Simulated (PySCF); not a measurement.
**C₄H₇Cl: runs on many settings**

Aim: see how C₄H₇Cl (`C/C=C(\C)Cl`) answers to the choice of functional, basis, grid and SCF options.

The runs use PySCF 2.14.0, with density-fitted response routines of our own; the level of theory stands in each step. All values are computed, except where a source is named. Atoms are numbered from 0 throughout.

### Step 1. The molecule as given

12 atoms, charge 0, multiplicity 1; geometry from: GFN2-xTB.

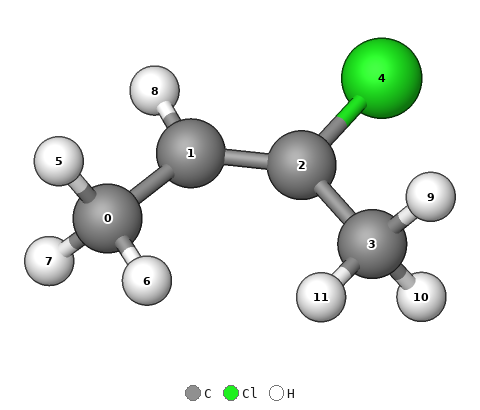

As it starts; carbon grey, chlorine green, hydrogen white, atoms numbered.

### Step 2. NMR shieldings: PBE0/pcSseg-1

What the job is given:

```
{"job": {"kind": "nmr", "xc": "PBE0", "basis": "pcSseg-1"}, "charge": 0, "multiplicity": 1}
C      1.593576    -0.230662    -0.447503
C      0.538392     0.810131    -0.267125
C     -0.709570     0.614917     0.130700
C     -1.397577    -0.654910     0.499081
Cl    -1.761736     2.003995     0.264937
H      1.945015    -0.219266    -1.478651
H      1.238626    -1.228187    -0.211231
H      2.445215    -0.001791     0.192197
H      0.858008     1.818480    -0.493095
H     -2.258680    -0.811322    -0.149493
H     -1.760287    -0.596275     1.524594
H     -0.729783    -1.505796     0.409562
```

Level: GIAO PBE0/pcSseg-1 NMR shielding, non-relativistic, gas phase.

Run with:

```
$ OMP_NUM_THREADS=1 python probes_run.py task.json out
```

The driver reads the jobs from task.json and runs them one after another.

The log of the run:

```text
coarse grid: 10312 points
cycle   1  E = -616.3762371128  dE =  4.673e-01  |g| = 3.549e-01  |ddm| = 3.067e+00
cycle   2  E = -616.3673354192  dE =  8.902e-03  |g| = 4.163e-01  |ddm| = 6.061e-01
cycle   3  E = -616.4072510358  dE = -3.992e-02  |g| = 9.249e-02  |ddm| = 3.527e-01
cycle   4  E = -616.4093506779  dE = -2.100e-03  |g| = 2.542e-02  |ddm| = 1.068e-01
cycle   5  E = -616.4094983826  dE = -1.477e-04  |g| = 6.096e-03  |ddm| = 2.751e-02
cycle   6  E = -616.4095073614  dE = -8.979e-06  |g| = 1.515e-03  |ddm| = 8.434e-03
final grid: 94184 points
cycle   7  E = -616.4383924761  dE = -2.553e-05  |g| = 7.813e-03  |ddm| = 2.176e-02
cycle   8  E = -616.4383859250  dE =  6.551e-06  |g| = 9.186e-03  |ddm| = 1.570e-02
cycle   9  E = -616.4384078918  dE = -2.197e-05  |g| = 1.044e-03  |ddm| = 9.616e-03
cycle  10  E = -616.4384080972  dE = -2.053e-07  |g| = 3.190e-04  |ddm| = 1.222e-03
cycle  11  E = -616.4384081199  dE = -2.275e-08  |g| = 9.276e-05  |ddm| = 3.116e-04
cycle  12  E = -616.4384081220  dE = -2.098e-09  |g| = 2.306e-05  |ddm| = 1.086e-04
cycle  13  E = -616.4384081222  dE = -1.270e-10  |g| = 4.971e-06  |ddm| = 2.306e-05
converged SCF energy = -616.4384081222

GIAO shielding tensors (ppm)
atom      isotropic    diamagn.    paramagn.     s11        s22        s33       span
  0 C      169.208     248.246     -79.038    153.943    169.575    184.107     30.164
  1 C       56.680     254.194    -197.514    -44.157     72.085    142.111    186.268
  2 C       45.512     256.642    -211.131    -53.374     84.704    105.205    158.579
  3 C      164.845     246.472     -81.628    149.589    158.897    186.048     36.459
  4 Cl     681.387    1146.841    -465.454    504.630    526.307   1013.225    508.594
  5 H       29.870      28.750       1.120     25.623     27.450     36.537     10.914
  6 H       29.855      31.207      -1.352     25.381     30.741     33.442      8.061
  7 H       29.870      28.753       1.117     25.623     27.450     36.537     10.914
  8 H       25.876      31.318      -5.442     22.171     24.778     30.678      8.507
  9 H       29.812      28.331       1.481     25.708     28.107     35.623      9.915
 10 H       29.811      28.331       1.480     25.708     28.104     35.623      9.915
 11 H       29.391      30.709      -1.318     24.156     29.440     34.577     10.421
```

Wall time 19 s (1 thread of Arm Neoverse N1, shared host); peak memory 0.58 GiB.

Shifts follow as δ = σ(reference) − σ, with reference shieldings (ppm) from runs at the same level and on the same kind of geometry: 1H TMS 31.72, 13C TMS 186.9, 35Cl HCl 950. The references are single molecules in the gas phase. Atoms listed in one row are averaged.

| atoms | environment | σ (ppm) | δ (ppm) | δ scaled to CDCl3 |
| --- | --- | --- | --- | --- |
| C2 | fully substituted alkene carbon | 45.5 | 141.4 | 136.1 |
| C1 | alkene CH | 56.7 | 130.2 | 125.2 |
| C3 | allylic methyl carbon | 164.8 | 22.1 | 19.6 |
| C0 | allylic methyl carbon | 169.2 | 17.7 | 15.4 |
| H8 | hydrogen on an alkene CH | 25.88 | 5.84 | 5.61 |
| H9, H10, H11 | hydrogen on an allylic methyl carbon | 29.67 | 2.05 | 2.03 |
| H5, H6, H7 | hydrogen on an allylic methyl carbon | 29.86 | 1.85 | 1.85 |
| Cl4 | chlorine bonded to C | 681 | 268 | – |

The scaled column applies a straight-line fit of computed shieldings to shifts measured in CDCl3, with any fitted terms for Cl, Br or S neighbours (root-mean-square error 0.16 ppm for H, 1.9 ppm for C).

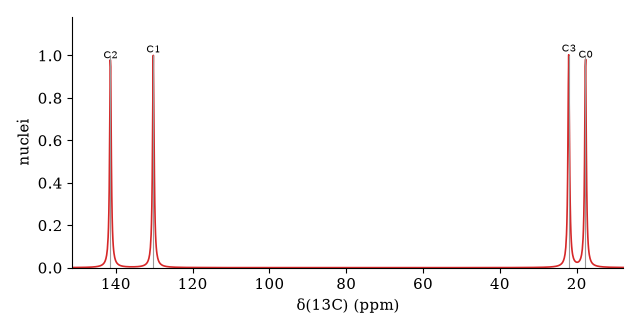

13C lines at the computed shifts, without couplings. Lines are broadened to a width of 0.49 ppm (Lorentzian).

Charges from the same density, by scheme (e):

| atoms | Mulliken | IAO | Hirshfeld | ESP fit |
| --- | --- | --- | --- | --- |
| C0 | -0.21 | -0.42 | -0.11 | -0.16 |
| C1 | -0.10 | -0.16 | -0.06 | -0.06 |
| C2 | -0.35 | 0.00 | 0.02 | -0.04 |
| C3 | -0.12 | -0.43 | -0.12 | -0.32 |
| Cl4 | -0.11 | -0.07 | -0.06 | -0.12 |

Mulliken charges:

| atom | value (e) |
| --- | --- |
| C0 | -0.21 |
| C1 | -0.10 |
| C2 | -0.35 |
| C3 | -0.12 |
| Cl4 | -0.11 |
| H5 | 0.13 |
| H6 | 0.12 |
| H7 | 0.13 |
| H8 | 0.11 |
| H9 | 0.14 |
| H10 | 0.14 |
| H11 | 0.12 |

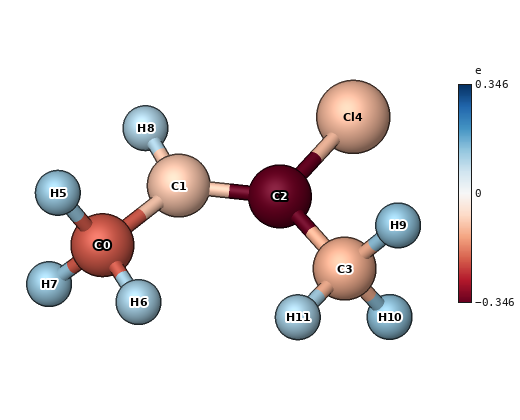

Mulliken charges, as colours on the atoms.

Mayer bond orders: C0–C1 1.07, C1–C2 1.84, C2–C3 1.04, C2–Cl4 1.05.

### Step 3. Excited states and response: PBE0/def2-SVPD

The job, as its differences from that of step 2:

```diff
@@ -1,2 +1,2 @@
-{"job": {"kind": "nmr", "xc": "PBE0", "basis": "pcSseg-1"}, "charge": 0, "multiplicity": 1}
+{"job": {"kind": "uv", "xc": "PBE0", "basis": "def2-SVPD", "nstates": 6, "ntriplets": 2}, "charge": 0, "multiplicity": 1}
 C      1.593576    -0.230662    -0.447503
```

With the program's defaults for keys left out, this is: TDDFT PBE0/def2-SVPD, vertical, gas phase, core orbitals frozen in the response.

The log of the run:

```text
coarse grid: 10312 points
cycle   1  E = -616.1373923711  dE =  4.215e-01  |g| = 3.363e-01  |ddm| = 7.407e+00
cycle   2  E = -616.1290916044  dE =  8.301e-03  |g| = 3.952e-01  |ddm| = 1.242e+00
cycle   3  E = -616.1662223551  dE = -3.713e-02  |g| = 8.870e-02  |ddm| = 7.331e-01
cycle   4  E = -616.1682112052  dE = -1.989e-03  |g| = 2.370e-02  |ddm| = 3.153e-01
cycle   5  E = -616.1683452141  dE = -1.340e-04  |g| = 6.141e-03  |ddm| = 9.483e-02
cycle   6  E = -616.1683552526  dE = -1.004e-05  |g| = 1.361e-03  |ddm| = 1.912e-02
cycle   7  E = -616.1683556757  dE = -4.230e-07  |g| = 4.292e-04  |ddm| = 3.529e-03
final grid: 94184 points
cycle   8  E = -616.2370116359  dE = -2.395e-05  |g| = 6.308e-03  |ddm| = 1.597e-01
cycle   9  E = -616.2370091480  dE =  2.488e-06  |g| = 7.022e-03  |ddm| = 4.381e-02
cycle  10  E = -616.2370221803  dE = -1.303e-05  |g| = 7.865e-04  |ddm| = 2.009e-02
cycle  11  E = -616.2370223371  dE = -1.567e-07  |g| = 1.715e-04  |ddm| = 1.767e-03
cycle  12  E = -616.2370223428  dE = -5.783e-09  |g| = 8.130e-05  |ddm| = 7.053e-04
cycle  13  E = -616.2370223445  dE = -1.655e-09  |g| = 2.134e-05  |ddm| = 2.959e-04
cycle  14  E = -616.2370223446  dE = -1.136e-10  |g| = 4.918e-06  |ddm| = 6.290e-05
converged SCF energy = -616.2370223446

Static polarisability (au): isotropic 64.972, principal 47.702 62.918 84.297

Singlet excitations
state   eV       nm        f      main configurations
  1   6.2318    199.0   0.00023   H->L+1 0.59, H->L+2 0.36
  2   6.6004    187.8   0.00385   H->L+2 0.59, H->L+1 0.39
  3   6.6995    185.1   0.35956   H->L 0.94
  4   7.3985    167.6   0.00004   H-1->L 0.95
  5   7.4062    167.4   0.00193   H->L+3 0.89
  6   7.5193    164.9   0.00117   H->L+4 0.93

Triplet excitations (Tamm-Dancoff, eV): 4.1889 5.8201
```

Wall time 28 s (1 thread of Arm Neoverse N1, shared host); peak memory 0.71 GiB.

Frontier orbitals and where they lie:

| orbital | eV | atoms |
| --- | --- | --- |
| HOMO−3 | -10.11 | C1 22 %, C0 19 %, Cl4 15 % |
| HOMO−2 | -9.66 | Cl4 60 %, C2 16 %, C3 9 % |
| HOMO−1 | -8.68 | Cl4 80 %, C2 7 %, C3 6 % |
| HOMO | -6.96 | C1 29 %, C2 27 %, Cl4 25 % |
| LUMO | 0.25 | C2 31 %, C1 30 %, Cl4 10 % |
| LUMO+1 | 0.64 | C0 19 %, Cl4 15 %, C3 13 % |
| LUMO+2 | 0.93 | Cl4 50 %, C2 18 %, C3 9 % |

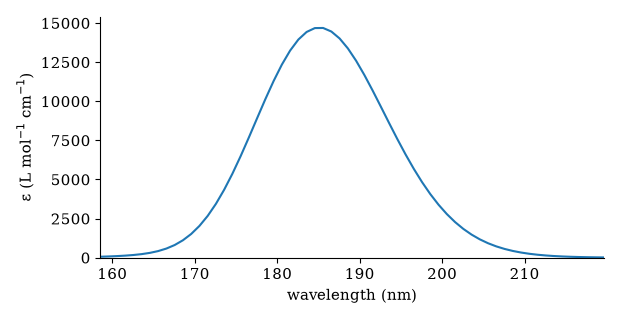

Absorption spectrum: each of the 6 states is a Gaussian band of 0.4 eV half-width at 1/e. Beyond the last state computed it falls off for lack of states.

Ground-state properties from the same run:

| property | computed |
| --- | --- |
| dipole moment (D) | 2.14 |
| polarisability (Å³) | 9.63 |
| HOMO–LUMO gap (eV) | 7.21 |
| −ε(HOMO) (eV) | 6.96 |

### Step 4. J couplings: wB97X-D/3-21G

The job, as its differences from that of step 3:

```diff
@@ -1,2 +1,2 @@
-{"job": {"kind": "uv", "xc": "PBE0", "basis": "def2-SVPD", "nstates": 6, "ntriplets": 2}, "charge": 0, "multiplicity": 1}
+{"job": {"kind": "j", "xc": "wB97X-D", "basis": "3-21G", "scf": {"guess": "vsap"}}, "charge": 0, "multiplicity": 1}
 C      1.593576    -0.230662    -0.447503
```

Level: wB97X-D/3-21G indirect spin-spin coupling, non-relativistic, gas phase.

The log of the run:

```text
final grid: 94184 points
cycle   1  E = -612.8316017893  dE = -4.746e-01  |g| = 1.754e+00  |ddm| = 4.995e+00
cycle   2  E = -612.3755664369  dE =  4.560e-01  |g| = 2.237e+00  |ddm| = 4.615e+00
cycle   3  E = -613.6749279240  dE = -1.299e+00  |g| = 2.519e-01  |ddm| = 2.864e+00
cycle   4  E = -613.6907795132  dE = -1.585e-02  |g| = 1.045e-01  |ddm| = 4.315e-01
cycle   5  E = -613.6938752444  dE = -3.096e-03  |g| = 1.877e-02  |ddm| = 1.189e-01
cycle   6  E = -613.6940273611  dE = -1.521e-04  |g| = 8.006e-03  |ddm| = 3.150e-02
cycle   7  E = -613.6940604734  dE = -3.311e-05  |g| = 3.365e-03  |ddm| = 1.737e-02
cycle   8  E = -613.6940645105  dE = -4.037e-06  |g| = 6.076e-04  |ddm| = 5.299e-03
cycle   9  E = -613.6940647983  dE = -2.878e-07  |g| = 1.104e-04  |ddm| = 2.040e-03
cycle  10  E = -613.6940648024  dE = -4.101e-09  |g| = 2.177e-05  |ddm| = 2.650e-04
cycle  11  E = -613.6940648025  dE = -1.676e-10  |g| = 5.487e-06  |ddm| = 5.526e-05
converged SCF energy = -613.6940648025

Indirect spin-spin couplings (Hz)
  i      j    bonds     total        FC       PSO       DSO        SD
  0 C    1 C    1     35.718    36.191    -0.676     0.202         -
  0 C    2 C    2      0.261     0.367    -0.091    -0.015         -
  0 C    3 C    3      1.559     1.650    -0.091     0.001         -
  0 C    5 H    1     94.959    93.050     1.208     0.701         -
  0 C    6 H    1     93.404    91.487     1.166     0.751         -
  0 C    7 H    1     95.073    93.164     1.208     0.701         -
  0 C    8 H    2      0.269     0.417     0.098    -0.247         -
  0 C    9 H    4     -0.939    -0.795     0.065    -0.209         -
  0 C   10 H    4     -0.937    -0.793     0.066    -0.209         -
  0 C   11 H    4      0.494     0.351    -0.092     0.236         -
  1 C    2 C    1     66.733    72.874    -6.407     0.266         -
  1 C    3 C    2      0.411     0.698    -0.253    -0.034         -
  1 C    5 H    2     -7.111    -7.083     0.080    -0.108         -
  1 C    6 H    2     -4.209    -3.942    -0.120    -0.147         -
  1 C    7 H    2     -7.095    -7.067     0.079    -0.108         -
  1 C    8 H    1    110.692   109.203     0.445     1.044         -
  1 C    9 H    3      5.462     5.724     0.079    -0.342         -
  1 C   10 H    3      5.459     5.722     0.079    -0.342         -
  1 C   11 H    3      1.485     1.772    -0.315     0.028         -
  2 C    3 C    1     39.822    40.495    -0.932     0.259         -
  2 C    5 H    3      7.515     7.727     0.066    -0.279         -
  2 C    6 H    3      3.463     3.582    -0.235     0.117         -
  2 C    7 H    3      7.508     7.721     0.067    -0.280         -
  2 C    8 H    2     -7.560    -6.138    -1.207    -0.216         -
  2 C    9 H    2     -8.662    -8.682    -0.018     0.037         -
  2 C   10 H    2     -8.664    -8.683    -0.018     0.037         -
  2 C   11 H    2     -1.229    -1.138    -0.091    -0.000         -
  3 C    5 H    4     -1.132    -0.991     0.064    -0.205         -
  3 C    6 H    4      0.248     0.069    -0.074     0.253         -
  3 C    7 H    4     -1.134    -0.993     0.065    -0.206         -
  3 C    8 H    3      3.811     4.172     0.117    -0.478         -
  3 C    9 H    1     97.561    95.630     1.123     0.808         -
  3 C   10 H    1     97.602    95.671     1.123     0.808         -
  3 C   11 H    1     93.399    91.436     1.147     0.816         -
  5 H    6 H    2    -11.784   -10.405     1.083    -2.461         -
  5 H    7 H    2    -15.306   -14.054     1.225    -2.476         -
  5 H    8 H    3      3.319     3.590     0.226    -0.497         -
  5 H    9 H    5      1.762     2.259     0.275    -0.772         -
  5 H   10 H    5      1.829     2.631     0.536    -1.338         -
  5 H   11 H    5     -0.158     0.102     0.153    -0.413         -
  6 H    7 H    2    -11.798   -10.420     1.082    -2.460         -
  6 H    8 H    3      7.220     8.944     1.033    -2.757         -
  6 H   11 H    5      1.692    -0.316    -1.251     3.260         -
  7 H    8 H    3      3.323     3.593     0.225    -0.495         -
  7 H    9 H    5      1.828     2.630     0.536    -1.339         -
  7 H   10 H    5      1.750     2.249     0.276    -0.775         -
  7 H   11 H    5     -0.162     0.100     0.155    -0.417         -
  8 H    9 H    4     -2.997    -1.913     0.580    -1.663         -
  8 H   10 H    4     -2.995    -1.911     0.580    -1.665         -
  8 H   11 H    4     -1.328    -0.175     0.571    -1.724         -
  9 H   10 H    2    -14.832   -13.875     1.203    -2.160         -
  9 H   11 H    2    -11.869   -10.661     1.073    -2.281         -
 10 H   11 H    2    -11.897   -10.689     1.073    -2.281         -
```

It took 11 s on 1 thread of Arm Neoverse N1, shared host; peak memory 0.45 GiB.

This basis has no tight s functions, so the Fermi-contact terms are rough.

A choice of the couplings up to four bonds, sorted by the number of bonds, with means over like pairs; isotopes 13C, 1H:

| pair | bonds | J (Hz) | Fermi contact (Hz) | dihedral (°) |
| --- | --- | --- | --- | --- |
| C1–H8 | 1 | 110.7 | 109.2 | – |
| C3–H9 | 1 | 96.2 | 94.2 | – |
| C0–H5 | 1 | 94.5 | 92.6 | – |
| C1–C2 | 1 | 66.7 | 72.9 | – |
| C2–C3 | 1 | 39.8 | 40.5 | – |
| C0–C1 | 1 | 35.7 | 36.2 | – |
| H5–H6 | 2 | -13.0 | -11.6 | – |
| H9–H10 | 2 | -12.9 | -11.7 | – |
| C2–H8 | 2 | -7.6 | -6.1 | – |
| C2–H9 | 2 | -6.2 | -6.2 | – |
| C1–H5 | 2 | -6.1 | -6.0 | – |
| C2–H5 | 3 | 6.2 | 6.3 | – |
| H5–H8 | 3 | 4.6 | 5.4 | – |
| C1–H9 | 3 | 4.1 | 4.4 | – |
| C3–H8 | 3 | 3.8 | 4.2 | 180 |
| C0–C3 | 3 | 1.6 | 1.6 | 0 |
| H8–H9 | 4 | -2.4 | -1.3 | – |

The spin-dipole term was not solved, so all couplings lack that part.

The response was solved for the nuclei of C, H alone, so couplings that need other nuclei can be missing.

Quadrupole couplings from the field gradients of the same density:

| atom | isotope | eQq/h (MHz) | η |
| --- | --- | --- | --- |
| Cl4 | 35Cl | -64.1 | 0.05 |

Shifts (PBE0/pcSseg-1, scaled to CDCl3) and these couplings together give the proton spectrum at 400 MHz below. Couplings to quadrupolar nuclei are left out.

1H NMR δ 5.61 (qq, J = 4.6, 2.4 Hz, 1H), 2.03 (d, J = 2.4 Hz, 3H), 1.85 (d, J = 4.6 Hz, 3H).

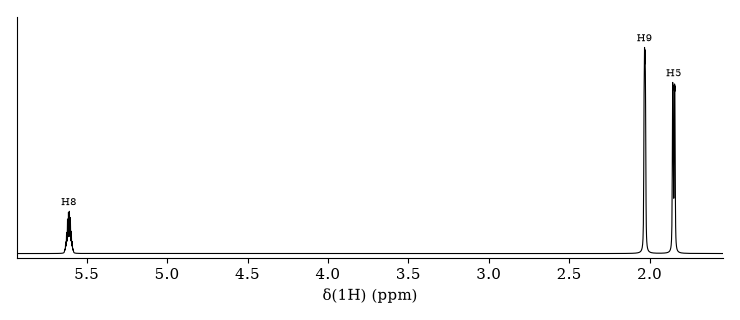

Simulated proton spectrum at 400 MHz, by exact diagonalisation of each spin system; lines 1.2 Hz wide, exchangeable protons uncoupled.

### Step 5. Excited states and response: HF/def2-SVPD

The job, as its differences from that of step 4:

```diff
@@ -1,2 +1,2 @@
-{"job": {"kind": "j", "xc": "wB97X-D", "basis": "3-21G", "scf": {"guess": "vsap"}}, "charge": 0, "multiplicity": 1}
+{"job": {"kind": "uv", "xc": "HF", "basis": "def2-SVPD", "nstates": 6, "ntriplets": 5, "tda": false, "scf": {"guess": "1e", "max_cycle": 65}}, "charge": 0, "multiplicity": 1}
 C      1.593576    -0.230662    -0.447503
```

Method: TDDFT HF/def2-SVPD, vertical, gas phase, core orbitals frozen in the response.

The log of the run:

```text
final grid: 94184 points
cycle   1  E = -413.8883077250  dE =  1.167e+02  |g| = 1.484e+01  |ddm| = 2.510e+02
cycle   2  E = -456.1276835115  dE = -4.224e+01  |g| = 8.401e+00  |ddm| = 3.708e+02
cycle   3  E = -570.9319796837  dE = -1.148e+02  |g| = 8.791e+00  |ddm| = 3.715e+02
cycle   4  E = -594.1725185516  dE = -2.324e+01  |g| = 4.815e+00  |ddm| = 7.858e+01
cycle   5  E = -609.1447589997  dE = -1.497e+01  |g| = 3.286e+00  |ddm| = 5.024e+01
cycle   6  E = -614.2886882577  dE = -5.144e+00  |g| = 1.289e+00  |ddm| = 4.613e+01
cycle   7  E = -614.7398368436  dE = -4.511e-01  |g| = 3.489e-01  |ddm| = 4.872e+00
cycle   8  E = -614.7736413460  dE = -3.380e-02  |g| = 1.602e-01  |ddm| = 1.097e+00
cycle   9  E = -614.7816850459  dE = -8.044e-03  |g| = 7.965e-02  |ddm| = 4.060e-01
cycle  10  E = -614.7835144325  dE = -1.829e-03  |g| = 3.686e-02  |ddm| = 3.474e-01
cycle  11  E = -614.7839719286  dE = -4.575e-04  |g| = 6.768e-03  |ddm| = 1.384e-01
cycle  12  E = -614.7839880106  dE = -1.608e-05  |g| = 2.958e-03  |ddm| = 3.410e-02
cycle  13  E = -614.7839921486  dE = -4.138e-06  |g| = 8.060e-04  |ddm| = 1.237e-02
cycle  14  E = -614.7839926235  dE = -4.749e-07  |g| = 1.905e-04  |ddm| = 5.220e-03
cycle  15  E = -614.7839926559  dE = -3.246e-08  |g| = 6.069e-05  |ddm| = 1.890e-03
cycle  16  E = -614.7839926585  dE = -2.564e-09  |g| = 1.106e-05  |ddm| = 4.138e-04
cycle  17  E = -614.7839926586  dE = -8.924e-11  |g| = 2.258e-06  |ddm| = 7.651e-05
converged SCF energy = -614.7839926586

Static polarisability (au): isotropic 61.962, principal 46.019 59.151 80.714

Singlet excitations
state   eV       nm        f      main configurations
  1   7.0469    175.9   0.00000   H->L 0.28, H->L+4 0.21, H->L+14 0.17
  2   7.2545    170.9   0.52892   H->L+3 0.60, H->L+6 0.32
  3   7.6023    163.1   0.00079   H->L 0.47, H->L+1 0.22
  4   8.5671    144.7   0.00045   H->L+2 0.49, H->L+4 0.30, H->L 0.09
  5   8.7249    142.1   0.00337   H->L+1 0.31, H->L+2 0.21, H->L+4 0.14
  6   8.8996    139.3   0.00329   H-1->L+1 0.28, H-1->L+14 0.21, H-1->L+4 0.13

Triplet excitations (Tamm-Dancoff, eV): 3.7356 6.5712 7.2584 7.9283 8.4378
```

It took 10 s on 1 thread of Arm Neoverse N1, shared host; peak memory 0.66 GiB.

Despite a poor start guess, the SCF converged in 17 cycles.

This run: HOMO -9.48 eV, LUMO 2.62 eV; lowest singlet 7.05 eV.

(Part 1 of 2 ends here.)
